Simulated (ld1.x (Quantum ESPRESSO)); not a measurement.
# An ultrasoft potential for strontium, from input to tests

Do these settings give a usable potential? It is generated, then checked for transferability, scattering, ghosts and hardness.

Program: ld1.x (Quantum ESPRESSO) 7.5. Reference atom: PBE, scalar-relativistic, spherical and spin-unpolarised. All values are calculated.

### Step 1. Starting point

The settings as typed:

- element: strontium (Sr, Z = 38)
- type: ultrasoft
- frozen core: [Ar] 3d10
- valence charge: 10
- reference configuration: 4s2 4p6 4d0 5s2 5p0
- partial waves: 4s (bound): rcut 1.75, rcutus 2.15 bohr; 5s (bound): rcut 1.75, rcutus 2.15 bohr; 4p (bound): rcut 2.10, rcutus 2.40 bohr; 5p (bound, empty): rcut 2.10, rcutus 2.40 bohr; 4d (bound, empty): rcut 2.35, rcutus 3.30 bohr; 4d channel at 4 Ry: rcut 2.35, rcutus 3.30 bohr
- local potential: all-electron potential smoothed inside 2.10 bohr (lloc = -1)
- core correction: not asked for
- augmentation charge: PSQ, inside the norm-conserving radii

The nodes and maxima of the atom's own shells, from an earlier all-electron run, set the scale for the radii.

All-electron outer shells of the reference configuration (PBE, scalar-relativistic, ld1.x):

```json
{"shell": "3p", "level (eV)": "-256.15", "outermost node (bohr)": "0.19", "outermost maximum (bohr)": "0.43"}
{"shell": "3d", "level (eV)": "-128.02", "outermost node (bohr)": "–", "outermost maximum (bohr)": "0.38"}
{"shell": "4s", "level (eV)": "-40.90", "outermost node (bohr)": "0.59", "outermost maximum (bohr)": "1.19"}
{"shell": "4p", "level (eV)": "-22.82", "outermost node (bohr)": "0.61", "outermost maximum (bohr)": "1.33"}
{"shell": "5s", "level (eV)": "-3.53", "outermost node (bohr)": "1.65", "outermost maximum (bohr)": "3.72"}
{"shell": "5p", "level (eV)": "-1.28", "outermost node (bohr)": "1.96", "outermost maximum (bohr)": "4.83"}
{"shell": "4d", "level (eV)": "-1.28", "outermost node (bohr)": "0.65", "outermost maximum (bohr)": "2.12"}
```

### Step 2. Generation

File Sr.in:

```
 &input
   title='Sr', zed=38., rel=1, dft='PBE', iswitch=3,
   config='[Kr] 4d0 5s2 5p0',
   nld=3, rlderiv=3.60, eminld=-5.0, emaxld=5.0, deld=0.02
 /
 &inputp
   pseudotype=3, tm=.true., lloc=-1, rcloc=2.10,
   nlcc=.false.,
   which_augfun='PSQ', rmatch_augfun_nc=.true.,
   file_pseudopw='Sr.UPF', file_wfcaegen='ae.wfc', file_wfcncgen='nc.wfc', file_beta='beta', file_chi='chi', file_wfcusgen='us.wfc'
 /
6
4S  1  0   2.00   0.00  1.75  2.15  0.0
5S  2  0   2.00   0.00  1.75  2.15  0.0
4P  2  1   6.00   0.00  2.10  2.40  0.0
5P  3  1   0.00   0.00  2.10  2.40  0.0
4D  3  2   0.00   0.00  2.35  3.30  0.0
4D  3  2   0.00   4.00  2.35  3.30  0.0
 &test
   configts(1)='4s2 4p6 4d0 5s2 5p0'
 /
```

The run is started by

```bash
ld1.x < Sr.in > Sr.out
```

The output, Sr.out (without the banner and most projector matrices):

```text
     Program LD1 v.7.5
     --------------------------- All-electron run ----------------------------

     Sr
     scalar relativistic calculation

     atomic number is 38.00
     dft =PBE   lsd =0 sic =0 latt =0  beta=0.20 tr2=1.0E-14
     Exchange-correlation= PBE
                           (   1   4   3   4   0   0   0)
     mesh =1221 r(mesh) = 100.72700 a.u. xmin = -7.00 dx = 0.01250
     1 Ry =  13.60569312 eV, c = 137.03599908

     n l     nl                  e(Ry)          e(Ha)          e(eV)
     1 0     1S 1( 2.00)     -1171.3786      -585.6893    -15937.4181
     2 0     2S 1( 2.00)      -158.6122       -79.3061     -2158.0285
     2 1     2P 1( 6.00)      -140.9331       -70.4665     -1917.4921
     3 0     3S 1( 2.00)       -24.5324       -12.2662      -333.7798
     3 1     3P 1( 6.00)       -18.8270        -9.4135      -256.1538
     4 0     4S 1( 2.00)        -3.0061        -1.5030       -40.9001
     4 1     4P 1( 6.00)        -1.6774        -0.8387       -22.8219
     3 2     3D 1(10.00)        -9.4090        -4.7045      -128.0157
     4 2     4D 1( 0.00)        -0.0942        -0.0471        -1.2814
     5 0     5S 1( 2.00)        -0.2592        -0.1296        -3.5260
     5 1     5P 1( 0.00)        -0.0944        -0.0472        -1.2843

     final scf error:  6.2E-15 reached in  32 iterations

     Etot =   -6358.990249 Ry,   -3179.495124 Ha,  -86518.469900 eV

     Ekin =    6521.055645 Ry,    3260.527822 Ha,   88723.481941 eV
     Encl =  -15314.343636 Ry,   -7657.171818 Ha, -208362.259894 eV
     Eh   =    2644.142363 Ry,    1322.071181 Ha,   35975.389561 eV
     Exc  =    -209.844620 Ry,    -104.922310 Ha,   -2855.081508 eV

     normalization and overlap integrals

     s(1S/1S) =  1.000000  <r> =   0.0392  <r2> =    0.0021  r(max) =   0.0257
     s(2S/2S) =  1.000000  <r> =   0.1725  <r2> =    0.0351  r(max) =   0.1459
     s(2P/2P) =  1.000000  <r> =   0.1504  <r2> =    0.0277  r(max) =   0.1165
     s(3S/3S) =  1.000000  <r> =   0.4920  <r2> =    0.2779  r(max) =   0.4382
     s(3P/3P) =  1.000000  <r> =   0.4985  <r2> =    0.2901  r(max) =   0.4328
     s(4S/4S) =  1.000000  <r> =   1.3570  <r2> =    2.0936  r(max) =   1.1911
     s(4P/4P) =  1.000000  <r> =   1.5674  <r2> =    2.8342  r(max) =   1.3330
     s(3D/3D) =  1.000000  <r> =   0.4983  <r2> =    0.3028  r(max) =   0.3772
     s(4D/4D) =  1.000000  <r> =   3.5366  <r2> =   16.3130  r(max) =   2.1168
     s(5S/5S) =  1.000000  <r> =   4.3329  <r2> =   21.4037  r(max) =   3.7151
     s(5P/5P) =  1.000000  <r> =   5.9219  <r2> =   40.4549  r(max) =   4.8303

     ------------------------ End of All-electron run ------------------------

     --------------------- Generating US pseudopotential ---------------------

      Generating local potential from pseudized AE potential:
      Matching radius rcloc =   2.1000

      Local pseudo, rcloc= 2.091 Estimated cut-off energy=     5.69 Ry
      Wfc-us  4S rcutus= 2.143  Estimated cut-off energy=    11.80 Ry
      Wfc-us  5S rcutus= 2.143  Estimated cut-off energy=    23.77 Ry
      Wfc-us  4P rcutus= 2.429  Estimated cut-off energy=    14.29 Ry
      Wfc-us  5P rcutus= 2.429  Estimated cut-off energy=    26.27 Ry
      Wfc-us  4D rcutus= 3.279  Estimated cut-off energy=    10.52 Ry
      Wfc-us  4D rcutus= 3.279  Estimated cut-off energy=    14.89 Ry

     Q pseudized with Bessel functions
     Expected ecutrho=     113.0920 due to l1=  0   l2=  2

     ------------------- End of pseudopotential generation -------------------

     [... the all-electron block is printed once more ...]


     Computing logarithmic derivative in   3.60090
     Computing logarithmic derivative in   3.60090
     Computing the partial wave expansion
     R is outside the sphere for l=    0 j= 0.00
     R is outside the sphere for l=    0 j= 0.00
     R is outside the sphere for l=    1 j= 0.00
     R is outside the sphere for l=    1 j= 0.00
     R is outside the sphere for l=    2 j= 0.00
     R is outside the sphere for l=    2 j= 0.00

     ---------------------- Testing the pseudopotential ----------------------

     Sr
     scalar relativistic calculation

     atomic number is 38.00   valence charge is 10.00
     dft =PBE   lsd =0 sic =0 latt =0  beta=0.20 tr2=1.0E-14
     mesh =1221 r(mesh) = 100.72700 xmin = -7.00 dx = 0.01250

     n l     nl             e AE (Ry)        e PS (Ry)    De AE-PS (Ry)
     1 0     4S   1( 2.00)       -3.00610       -3.00606       -0.00003
     2 1     4P   1( 6.00)       -1.67738       -1.67735       -0.00003
     3 2     4D   1( 0.00)       -0.09418       -0.09417       -0.00001
     2 0     5S   1( 2.00)       -0.25916       -0.25915       -0.00001
     3 1     5P   1( 0.00)       -0.09440       -0.09439       -0.00000

     eps = 4.9E-15  iter =  6

     Etot =   -6358.990249 Ry,   -3179.495124 Ha,  -86518.469900 eV
     Etotps =   -62.469515 Ry,     -31.234758 Ha,    -849.941054 eV

     Ekin =      17.233786 Ry,       8.616893 Ha,     234.477598 eV
     Encl =    -123.776575 Ry,     -61.888287 Ha,   -1684.066092 eV
     Ehrt =      48.370625 Ry,      24.185313 Ha,     658.115885 eV
     Ecxc =      -8.372169 Ry,      -4.186085 Ha,    -113.909166 eV
     Epseu=       4.074818 Ry,       2.037409 Ha,      55.440721 eV

     ---------------------- End of pseudopotential test ----------------------
```

It took 1.4 s on 1 thread of Neoverse-V2, shared host. This counts the later configuration tests of the new file too.

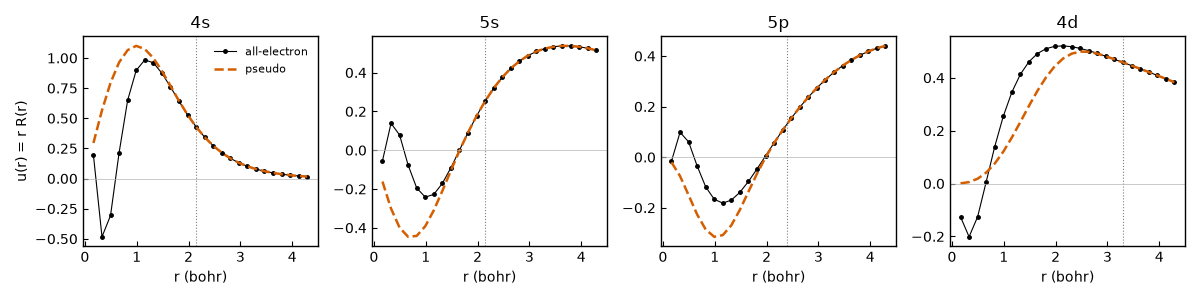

All-electron and pseudo partial waves (4s, 5s, 5p, 4d), with the matching radii dotted. The curves join 26 sampled radii, too few to resolve the innermost nodes.

### Step 3. Transferability test

File Sr.test.in:

```
 &input
   title='Sr', zed=38., rel=1, dft='PBE', iswitch=2,
   config='[Kr] 4d0 5s2 5p0'
 /
 &test
   file_pseudo='Sr.UPF', nconf=8,
   configts(1)='4s2 4p6 4d0 5s2 5p0',
   configts(2)='4s2 4p6 4d0 5s1 5p0',
   configts(3)='4s2 4p6 4d0 5s0 5p0',
   configts(4)='4s2 4p6 4d0 5s1.5 5p0',
   configts(5)='4s2 4p5 4d0 5s2 5p0',
   configts(6)='4s2 4p6 4d1 5s1 5p0',
   configts(7)='4s1 4p6 4d0 5s2 5p0',
   configts(8)='4s2 4p6 4d0 5s0 5p2'
 /
```

The run is started by

```bash
ld1.x < Sr.test.in > Sr.test.out
```

Sr.test.out, the pseudopotential blocks:

```text
     ---------------------- Testing the pseudopotential ----------------------

     Sr
     scalar relativistic calculation

     atomic number is 38.00   valence charge is 10.00
     dft =PBE   lsd =0 sic =0 latt =0  beta=0.20 tr2=1.0E-14
     mesh =1221 r(mesh) = 100.72700 xmin = -7.00 dx = 0.01250

     n l     nl             e AE (Ry)        e PS (Ry)    De AE-PS (Ry)
     1 0     4S   1( 2.00)       -3.00610       -3.00606       -0.00003
     2 1     4P   1( 6.00)       -1.67738       -1.67735       -0.00003
     3 2     4D   1( 0.00)       -0.09418       -0.09417       -0.00001
     2 0     5S   1( 2.00)       -0.25916       -0.25915       -0.00001
     3 1     5P   1( 0.00)       -0.09440       -0.09439       -0.00000

     eps = 4.9E-15  iter =  6

     Etot =   -6358.990249 Ry,   -3179.495124 Ha,  -86518.469900 eV
     Etotps =   -62.469515 Ry,     -31.234758 Ha,    -849.941054 eV

     Ekin =      17.233786 Ry,       8.616893 Ha,     234.477598 eV
     Encl =    -123.776575 Ry,     -61.888287 Ha,   -1684.066092 eV
     Ehrt =      48.370625 Ry,      24.185313 Ha,     658.115885 eV
     Ecxc =      -8.372169 Ry,      -4.186085 Ha,    -113.909166 eV
     Epseu=       4.074818 Ry,       2.037409 Ha,      55.440721 eV

     ---------------------- End of pseudopotential test ----------------------

     ---------------------- Testing the pseudopotential ----------------------

     Sr
     [...]
     n l     nl             e AE (Ry)        e PS (Ry)    De AE-PS (Ry)
     1 0     4S   1( 2.00)       -3.47143       -3.47054       -0.00090
     2 1     4P   1( 6.00)       -2.13981       -2.13927       -0.00054
     3 2     4D   1( 0.00)       -0.49904       -0.49898       -0.00006
     2 0     5S   1( 1.00)       -0.61357       -0.61352       -0.00005
     3 1     5P   1( 0.00)       -0.39857       -0.39854       -0.00002

     eps = 3.8E-15  iter = 17

     Etot =   -6358.557701 Ry,   -3179.278851 Ha,  -86512.584789 eV
     Etotps =   -62.036965 Ry,     -31.018482 Ha,    -844.055902 eV
     dEtot_ae =       0.432548 Ry
     dEtot_ps =       0.432551 Ry,   Delta E=      -0.000003 Ry

     [...]
     ---------------------- End of pseudopotential test ----------------------

     ---------------------- Testing the pseudopotential ----------------------

     Sr
     [...]
     n l     nl             e AE (Ry)        e PS (Ry)    De AE-PS (Ry)
     1 0     4S   1( 2.00)       -4.02216       -4.02032       -0.00184
     2 1     4P   1( 6.00)       -2.68392       -2.68295       -0.00097
     3 2     4D   1( 0.00)       -0.97686       -0.97636       -0.00050
     2 0     5S   1( 0.00)       -0.99935       -0.99925       -0.00009
     3 1     5P   1( 0.00)       -0.72096       -0.72086       -0.00011

     eps = 7.7E-15  iter = 14

     Etot =   -6357.748724 Ry,   -3178.874362 Ha,  -86501.578090 eV
     Etotps =   -61.228022 Ry,     -30.614011 Ha,    -833.049677 eV
     dEtot_ae =       1.241525 Ry
     dEtot_ps =       1.241493 Ry,   Delta E=       0.000032 Ry

     [...]
     ---------------------- End of pseudopotential test ----------------------

     ---------------------- Testing the pseudopotential ----------------------

     Sr
     [...]
     n l     nl             e AE (Ry)        e PS (Ry)    De AE-PS (Ry)
     1 0     4S   1( 2.00)       -3.22695       -3.22655       -0.00040
     2 1     4P   1( 6.00)       -1.89714       -1.89688       -0.00025
     3 2     4D   1( 0.00)       -0.28596       -0.28595       -0.00001
     2 0     5S   1( 1.50)       -0.43071       -0.43069       -0.00002
     3 1     5P   1( 0.00)       -0.24050       -0.24050       -0.00001

     eps = 6.7E-16  iter = 10

     Etot =   -6358.818329 Ry,   -3179.409165 Ha,  -86516.130813 eV
     Etotps =   -62.297594 Ry,     -31.148797 Ha,    -847.601942 eV
     dEtot_ae =       0.171920 Ry
     dEtot_ps =       0.171922 Ry,   Delta E=      -0.000002 Ry

     [...]
     ---------------------- End of pseudopotential test ----------------------
```

4 tests gave no usable energy difference (4s2 4p5 4d0 5s2 5p0; 4s2 4p6 4d1 5s1 5p0; 4s1 4p6 4d0 5s2 5p0; 4s2 4p6 4d0 5s0 5p2); the test run stopped with "negative rho".

Energies count from the reference configuration 4s2 4p6 4d0 5s2 5p0; the error is all-electron less pseudo.

| valence configuration | charge | ΔE all-electron (eV) | error AE − PS (meV) |
| --- | --- | --- | --- |
| 4s2 4p6 4d0 5s1 5p0 | +1 | 5.885 | 0.0 |
| 4s2 4p6 4d0 5s0 5p0 | +2 | 16.892 | +0.4 |
| 4s2 4p6 4d0 5s1.5 5p0 | +0.5 | 2.339 | 0.0 |

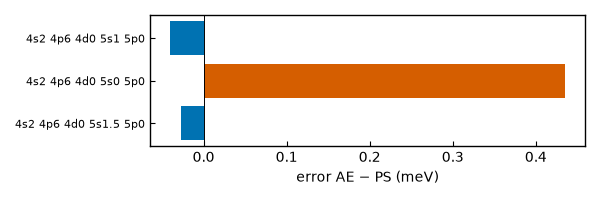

Error of the potential in each test configuration.

### Step 4. Does it scatter like the atom?

Taken from the files of the generation run. The phase is arctan(r·u′/u) with u = r·R, unwrapped, with energies in Ry. A pole is an energy at which the radial function vanishes at the test radius. The pseudo phase is shifted by a multiple of π to meet the all-electron one at the reference energy. Levels narrower than the energy grid can be missing from the poles. Left out: p, where the overlap operator is not positive , so their phases aren't trusted. The last column is the largest difference on the grid between −1 and +1 Ry.

| channel | radius (bohr) | reference (Ry) | poles AE | poles PS | window around the reference with phases within 0.05 rad (Ry) | largest difference near zero (rad) |
| --- | --- | --- | --- | --- | --- | --- |
| s | 3.60 | -0.26 | -3.00, 1.05 | -3.00, 1.05 | below 2.9 | 0.000 |
| d | 3.60 | -0.09 | 0.28, 3.33 | 0.28, 3.34 | below 1.3 | 0.012 |

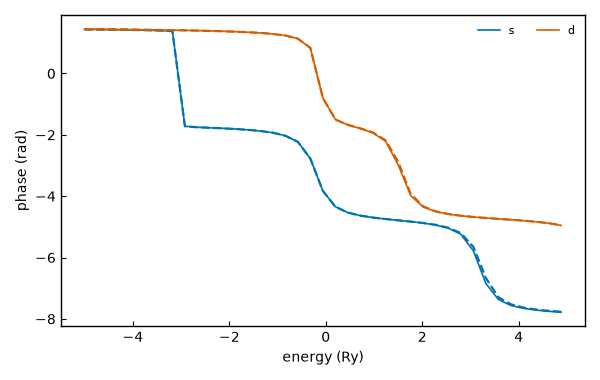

Phases by channel: all-electron solid, pseudo dashed.

### Step 5. Plane-wave convergence, by spherical Bessel functions

This step uses the generator's waves and projectors in a separate script. Basis: spherical Bessel functions vanishing at 20 bohr, q² up to the cutoff; potential fixed at the reference.

No cutoffs are read. The overlap operator is not positive in p (lowest eigenvalue -0.395), so the test is not defined there. The ghost test is not conclusive.

### Step 6. What came out

| quantity | value |
| --- | --- |
| cutoffs | not determined |
| bound ghosts | not determined |
| largest test error (AE − PS) | +0.4 meV, for 4s2 4p6 4d0 5s0 5p0 (4 tests unsolved) |
| largest phase difference near zero energy, channels read | 0.012 rad |
| lowest eigenvalue of the overlap (Bessel basis) | -0.395 (p) |
| density cutoff estimated by the generator | 113 Ry |

**Reading.** The overlap operator is not positive definite in p, so a plane-wave run would break down once the basis is large enough. The worst unpolarised test, 4s2 4p6 4d0 5s0 5p0, is off by 0.4 meV on 16.9 eV; by total energies transferability rates as very good where solved. The test run broke off, so later configurations gave nothing; the verdict rests on few tests. No cutoffs are read. Ghosts could not be judged. Near zero energy the phases of the channels with partial waves that could be evaluated agree within 0.012 rad.
